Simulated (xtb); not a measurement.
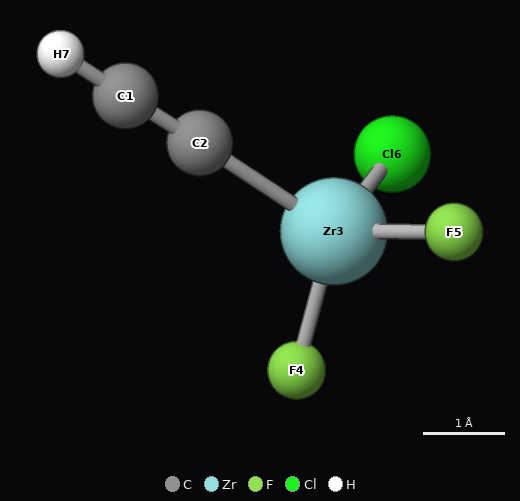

Figure 1. The starting structure (ball-and-stick view, seen at a tilt; atoms are numbered from 1 in the order of the input). Sticks mark near contacts.

# C₂HClF₂Zr: geometry relaxation (part 1 of 3)

The run: geometry relaxation of C₂HClF₂Zr, SMILES C#[C][Zr]([F])([F])[Cl]. Method and program: GFN1-xTB (xtb 6.7.1).

The geometry comes from this level: GFN2-xTB.

**Output**
```
* xtb version 6.7.1
   ID    Z sym.   atoms
    1    6 C      1, 2
    2   40 Zr     3
    3    9 F      4, 5
    4   17 Cl     6
    5    1 H      7

           -------------------------------------------------
          |                Calculation Setup                |
           -------------------------------------------------

          program call               : xtb --ohess vtight --gfn 1 -I input.inp -P 1 -- geom.xyz
          coordinate file            : geom.xyz
          omp threads                :                     1

           -------------------------------------------------
          |                 G F N 1 - x T B                 |
           -------------------------------------------------

      * Hamiltonian:
        H0-scaling (s, p, d)           1.850000    2.250000    2.000000
        zeta-weighting                 0.000000
      * Dispersion:
        s8                             2.400000
        a1                             0.630000
        a2                             5.000000
        s9                             0.000000
      * Repulsion:
        kExp                           1.500000
        rExp                           1.000000
      * Coulomb:
        alpha                          2.000000
        third order                    atomic
        anisotropic                    false
      * Halogen bond correction:
        rad-scale                      1.300000
        damping                        0.440000

          ...................................................
          :                      SETUP                      :
          :.................................................:
          :  # basis functions                  38          :
          :  # atomic orbitals                  36          :
          :  # shells                           16          :
          :  # electrons                        34          :
          :  # halogen bonds                     0          :
          :  max. iterations                   250          :
          :  Hamiltonian                  GFN1-xTB          :
          :  restarted?                      false          :
          :  GBSA solvation                  false          :
          :  PC potential                    false          :
          :  electronic temp.          300.0000000     K    :
          :  accuracy                    1.0000000          :
          :  -> integral cutoff          0.2500000E+02      :
          :  -> integral neglect         0.1000000E-07      :
          :  -> SCF convergence          0.1000000E-05 Eh   :
          :  -> wf. convergence          0.2000000E-04 e    :
          :  Broyden damping             0.4000000          :
          :  net charge                          0          :
          :  unpaired electrons                  0          :
          ...................................................

 iter      E             dE          RMSdq      gap      omega  full diag
   1    -20.9842416 -0.209842E+02  0.945E+00    2.87       0.0  T
   2    -20.9906859 -0.644422E-02  0.578E+00    3.24       1.0  T
   3    -20.9721419  0.185440E-01  0.181E+00    2.60       1.0  T
   4    -20.9928350 -0.206931E-01  0.305E-01    3.11       1.0  T
   5    -20.9932386 -0.403576E-03  0.823E-02    3.02       1.0  T
   6    -20.9932449 -0.631299E-05  0.338E-02    3.02       1.1  T
   7    -20.9932504 -0.550662E-05  0.596E-03    3.03       6.3  T
   8    -20.9932504  0.119983E-08  0.320E-03    3.03      11.8  T
   9    -20.9932504 -0.328497E-07  0.481E-04    3.03      78.5  T
  10    -20.9932504 -0.129577E-08  0.109E-04    3.03     346.9  T
  11    -20.9932504 -0.628688E-10  0.236E-05    3.03    1599.3  T

   *** convergence criteria satisfied after 11 iterations ***

         #    Occupation            Energy/Eh            Energy/eV
      -------------------------------------------------------------
         1        2.0000           -0.9517670             -25.8989
       ...           ...                  ...                  ...
        11        2.0000           -0.5164306             -14.0528
        12        2.0000           -0.5041004             -13.7173
        13        2.0000           -0.4965657             -13.5122
        14        2.0000           -0.4951150             -13.4728
        15        2.0000           -0.4737540             -12.8915
        16        2.0000           -0.4684848             -12.7481
        17        2.0000           -0.4681542             -12.7391 (HOMO)
        18                         -0.3566626              -9.7053 (LUMO)
        19                         -0.3545598              -9.6481
        20                         -0.3300912              -8.9822
        21                         -0.3190900              -8.6829
        22                         -0.3169275              -8.6240
       ...                                ...                  ...
        36                          1.2426994              33.8156
      -------------------------------------------------------------
                  HL-Gap            0.1114915 Eh            3.0338 eV
             Fermi-level           -0.4124084 Eh          -11.2222 eV

 SCC (total)                   0 d,  0 h,  0 min,  0.005 sec
 SCC setup                      ...        0 min,  0.000 sec (  0.903%)
 Dispersion                     ...        0 min,  0.000 sec (  0.340%)
 classical contributions        ...        0 min,  0.000 sec (  0.145%)
 integral evaluation            ...        0 min,  0.001 sec ( 25.239%)
 iterations                     ...        0 min,  0.002 sec ( 32.014%)
 molecular gradient             ...        0 min,  0.002 sec ( 39.889%)
 printout                       ...        0 min,  0.000 sec (  1.376%)

         :::::::::::::::::::::::::::::::::::::::::::::::::::::
         ::                     SUMMARY                     ::
         :::::::::::::::::::::::::::::::::::::::::::::::::::::
         :: total energy             -20.826386369922 Eh    ::
         :: gradient norm              0.035267351251 Eh/a0 ::
         :: HOMO-LUMO gap              3.033839284733 eV    ::
         ::.................................................::
         :: SCC energy               -20.993250414152 Eh    ::
         :: -> electrostatic           0.116322718745 Eh    ::
         :: repulsion energy           0.169315119670 Eh    ::
         :: dispersion energy         -0.002451075440 Eh    ::
         :: halogen bond corr.         0.000000000000 Eh    ::
         :: add. restraining           0.000000000000 Eh    ::
         :: total charge              -0.000000000000 e     ::
         :::::::::::::::::::::::::::::::::::::::::::::::::::::

      -----------------------------------------------------------
     |                   =====================                   |
     |                        A N C O P T                        |
     |                   =====================                   |
     |               Approximate Normal Coordinate               |
     |                Rational Function Optimizer                |
      -----------------------------------------------------------
      -----------------------------------------------------------
     |                   =====================                   |
     |                        A N C O P T                        |
     |                   =====================                   |
     |               Approximate Normal Coordinate               |
     |                Rational Function Optimizer                |
      -----------------------------------------------------------

          ...................................................
          :                      SETUP                      :
          :.................................................:
          :   optimization level         verytight          :
          :   max. optcycles                   200          :
          :   ANC micro-cycles                  20          :
          :   degrees of freedom                15          :
          :.................................................:
          :   RF solver                   davidson          :
          :   write xtbopt.log                true          :
          :   linear?                        false          :
          :   energy convergence         0.1000000E-06 Eh   :
          :   grad. convergence          0.2000000E-03 Eh/α :
          :   maxmium RF displ.          1.0000000          :
          :   Hlow (freq-cutoff)         0.1000000E-01      :
          :   Hmax (freq-cutoff)         5.0000000          :
          :   S6 in model hess.         20.0000000          :
          ...................................................

generating ANC from exact Hessian ...
Using Lindh-Hessian (1995)
 Shifting diagonal of input Hessian by    1.0306877015710229E-002
 Lowest  eigenvalues of input Hessian
    0.010000    0.000000    0.000000    0.000000    0.000000    0.000000
    0.000000    0.010474    0.011195    0.014381    0.015246    0.016871
    0.028746    0.032514    0.086291    0.158638    0.503439    0.564619
 Highest eigenvalues
    0.158638    0.503439    0.564619    0.644445    0.771462    2.244040

........................................................................
.............................. CYCLE    1 ..............................
........................................................................

 iter      E             dE          RMSdq      gap      omega  full diag
   1    -20.9932504 -0.209933E+02  0.280E-06    3.03       0.0  T
   2    -20.9932504 -0.106581E-13  0.143E-06    3.03   26381.2  T
   3    -20.9932504 -0.355271E-13  0.477E-07    3.03   79161.1  T
     SCC iter.                  ...        0 min,  0.001 sec
     gradient                   ...        0 min,  0.002 sec
 * total energy  :   -20.8263864 Eh     change       -0.2891909E-11 Eh
   gradient norm :     0.0352671 Eh/α   predicted     0.0000000E+00 (-100.00%)
   displ. norm   :     0.2937119 α      lambda       -0.4059331E-02
   maximum displ.:     0.2521475 α      in ANC's #5, #8, #6, ...

........................................................................
.............................. CYCLE    2 ..............................
........................................................................

 iter      E             dE          RMSdq      gap      omega  full diag
   1    -20.9887010 -0.209887E+02  0.172E-01    2.95       0.0  T
   2    -20.9888059 -0.104900E-03  0.546E-02    2.91       1.0  T
   3    -20.9888180 -0.121040E-04  0.272E-02    2.93       1.4  T
   4    -20.9888206 -0.259102E-05  0.722E-03    2.93       5.2  T
   5    -20.9888208 -0.228004E-06  0.400E-03    2.93       9.5  T
   6    -20.9888208 -0.183757E-07  0.680E-04    2.93      55.6  T
   7    -20.9888208 -0.392035E-09  0.178E-04    2.93     212.0  T
   8    -20.9888208 -0.425580E-10  0.553E-06    2.93    6830.4  T
     SCC iter.                  ...        0 min,  0.001 sec
     gradient                   ...        0 min,  0.002 sec
 * total energy  :   -20.8283462 Eh     change       -0.1959870E-02 Eh
   gradient norm :     0.0168778 Eh/α   predicted    -0.2204759E-02 (  12.50%)
   displ. norm   :     0.1264647 α      lambda       -0.1447725E-02
   maximum displ.:     0.0814370 α      in ANC's #9, #5, #12, ...

........................................................................
.............................. CYCLE    3 ..............................
........................................................................

 iter      E             dE          RMSdq      gap      omega  full diag
   1    -20.9965270 -0.209965E+02  0.164E-01    2.98       0.0  T
   2    -20.9965891 -0.620497E-04  0.686E-02    3.04       1.0  T
   3    -20.9966359 -0.467997E-04  0.341E-02    3.00       1.1  T
   4    -20.9966382 -0.231305E-05  0.142E-02    3.01       2.7  T
   5    -20.9966384 -0.228891E-06  0.318E-03    3.01      11.9  T
   6    -20.9966384 -0.127993E-07  0.246E-04    3.01     153.4  T
   7    -20.9966384 -0.119684E-09  0.623E-05    3.01     606.3  T
   8    -20.9966384 -0.159055E-10  0.553E-06    3.01    6838.6  T
     SCC iter.                  ...        0 min,  0.001 sec
     gradient                   ...        0 min,  0.002 sec
 * total energy  :   -20.8289171 Eh     change       -0.5709034E-03 Eh
   gradient norm :     0.0089255 Eh/α   predicted    -0.7354403E-03 (  28.82%)
   displ. norm   :     0.1089408 α      lambda       -0.3893421E-03
   maximum displ.:     0.0885501 α      in ANC's #1, #2, #5, ...

........................................................................
.............................. CYCLE    4 ..............................
........................................................................

 iter      E             dE          RMSdq      gap      omega  full diag
   1    -20.9988248 -0.209988E+02  0.361E-02    3.03       0.0  T
   2    -20.9988295 -0.474768E-05  0.133E-02    3.04       2.8  T
   3    -20.9988301 -0.618654E-06  0.599E-03    3.04       6.3  T
   4    -20.9988303 -0.151803E-06  0.175E-03    3.04      21.6  T
   5    -20.9988303 -0.706002E-08  0.120E-03    3.04      31.4  T
   6    -20.9988303 -0.217103E-08  0.207E-04    3.04     183.0  T
   7    -20.9988303 -0.748273E-10  0.455E-05    3.04     830.4  T
   8    -20.9988303 -0.268940E-11  0.279E-06    3.04   13568.3  T
     SCC iter.                  ...        0 min,  0.001 sec
     gradient                   ...        0 min,  0.002 sec
 * total energy  :   -20.8288652 Eh     change        0.5194389E-04 Eh
   gradient norm :     0.0062664 Eh/α   predicted    -0.1969814E-03 (-479.22%)
   displ. norm   :     0.1104685 α      lambda       -0.4081432E-03
   maximum displ.:     0.0975541 α      in ANC's #1, #2, #6, ...

........................................................................
.............................. CYCLE    5 ..............................
........................................................................
```

Timing: the xtb run behind this (7 atoms in its input) took 0.27 s on one thread of Intel Xeon 6975P-C (Granite Rapids). Launch command: `xtb --ohess vtight --gfn 1 -I input.inp -P 1 -- geom.xyz > geom.out`. The host was shared with other jobs.
